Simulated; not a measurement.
C₇H₇Cl₃HfO₂ (charge −1, doublet)

The calculation's input:

```
crystal:
  periodic: [false, false, false]
  atoms:
    - {symbol: Hf, position_ang: [-0.940748, 0.994279, -1.322946]}
    - {symbol: C, position_ang: [0.321784, 0.281846, 0.596116]}
    - {symbol: C, position_ang: [1.142880, -0.902167, 0.426573]}
    - {symbol: O, position_ang: [2.354543, -0.943309, 0.215742]}
    - {symbol: O, position_ang: [0.376317, -2.064278, 0.515195]}
    - {symbol: C, position_ang: [1.100223, -3.251592, 0.248791]}
    - {symbol: C, position_ang: [0.790584, 1.644199, 0.403608]}
    - {symbol: C, position_ang: [-0.292502, 2.523211, 0.644263]}
    - {symbol: C, position_ang: [-1.453035, 1.764958, 0.977266]}
    - {symbol: C, position_ang: [-1.102057, 0.364029, 0.931126]}
    - {symbol: H, position_ang: [1.912874, -3.417788, 0.991073]}
    - {symbol: H, position_ang: [1.573907, -3.222920, -0.756348]}
    - {symbol: H, position_ang: [0.370557, -4.083305, 0.298339]}
    - {symbol: H, position_ang: [1.808120, 1.910040, 0.095919]}
    - {symbol: H, position_ang: [-0.265082, 3.612925, 0.519263]}
    - {symbol: H, position_ang: [-2.444980, 2.177090, 1.201995]}
    - {symbol: H, position_ang: [-1.734441, -0.485333, 1.209749]}
    - {symbol: Cl, position_ang: [0.812014, 0.319399, -2.875594]}
    - {symbol: Cl, position_ang: [-1.472876, 3.141684, -2.380212]}
    - {symbol: Cl, position_ang: [-2.858071, -0.362939, -1.939910]}
basis:
  gaussian: {orbitals: def2-TZVP, fitting: {mean_field: def2-universal-jkfit}, initial_orbitals: start.molden}
total_charge: -1
magnetization: {spin_polarized: true, initial_magnetization: 1}
hamiltonian: {xc: pbe0, dispersion: d4}
scf: {omitted_lower_state_checks: [starts]}
output: {orbitals: {seedname: orbitals}}
```

Run with:

```sh
dft run in.yaml --threads 2 --pin off --events-out ev --progress --plain --max-ram 32768MiB --backend cuda --devices 0, --max-vram 18GiB
```

Geometry: PBE-D4/def2-SVP; core potentials replace the inner electrons of Hf.

All numbers below come from UKS PBE0-D4/def2-TZVP.

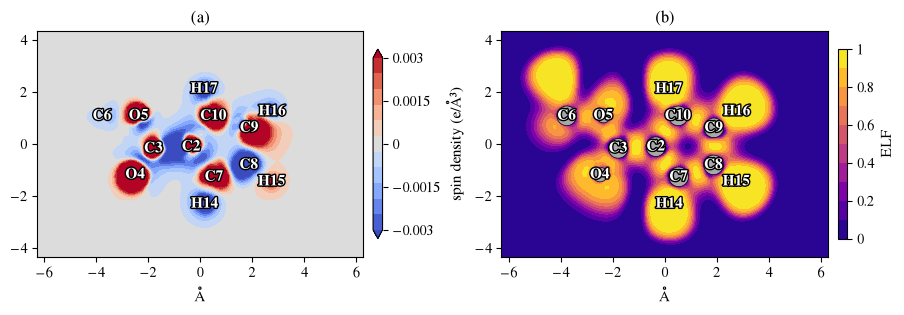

Figure 1. (a) spin density (α minus β); (b) ELF on the plane of atoms C2, C7 and H14. Grey discs cover the atomic cores in the ELF map.

> Interpret the plot.

The plane passes through C, O and H nuclei.
C–O (1.23 Å): the ELF peaks at about 0.85 between the atoms; a polar covalent bond.
C–C (1.42 Å): the ELF peaks at about 0.95 between the atoms; localised, covalent bonding.
C–H (1.09 Å): the ELF climbs to about 1 towards the hydrogen, as it does in any bond to H; a covalent bond by its length.
C–O (1.39 Å): the ELF peaks at about 0.85 between the atoms; a shared but strongly polarised pair.
C–C (1.47 Å): the ELF peaks at about 0.95 between the atoms; localised, covalent bonding.
The ELF also peaks beside O4 and O5, away from the bonds: non-bonding electrons, paired or unpaired.
The unpaired spin (1 electron) lies mostly on Hf1 (about 0.4), C10 (about 0.1), C7 (about 0.1), C2 (about 0.1), C9 (about 0.1), C3 (about 0.1) and O4 (about 0.1), in electrons by Hirshfeld's partition.

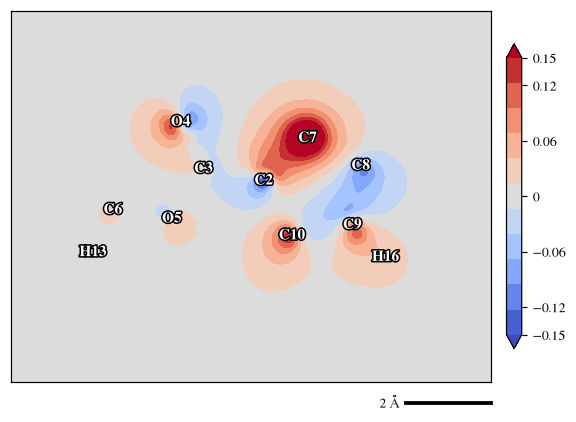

Figure 2. The HOMO (β) on the plane of atoms O4, C3 and O5 (values in Å⁻³ᐟ²; the overall sign is arbitrary).

> Where does this orbital lie, and at what energy?

It lies mainly on C9 (about 20 %), C7 (about 15 %), C2 (about 15 %), Cl18 (about 15 %), Hf1 (about 10 %) and C10 (about 5 %). Its energy is −3.77 eV.

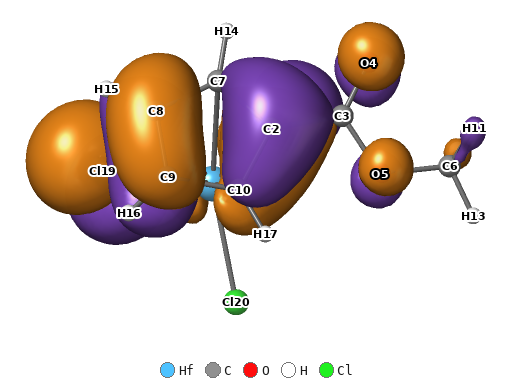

Figure 3. The HOMO−1 (α) at ±0.06 Å⁻³ᐟ² (orange and purple are the two phases), seen at a tilt.

> What is the character of this orbital?

By Hirshfeld shares it lies mainly on Cl19 (about 25 %), C2 (about 15 %), C8 (about 10 %), C9 (about 10 %), Cl18 (about 10 %) and Hf1 (about 5 %). Its energy is −4.02 eV.

Timing: the PBE0-D4/def2-TZVP single point behind this (20 atoms in its input) took 12 s of wall time on one NVIDIA H100 GPU, with 2 threads of AMD EPYC 7R13. The host and GPU were shared with other jobs. The program was a development build.
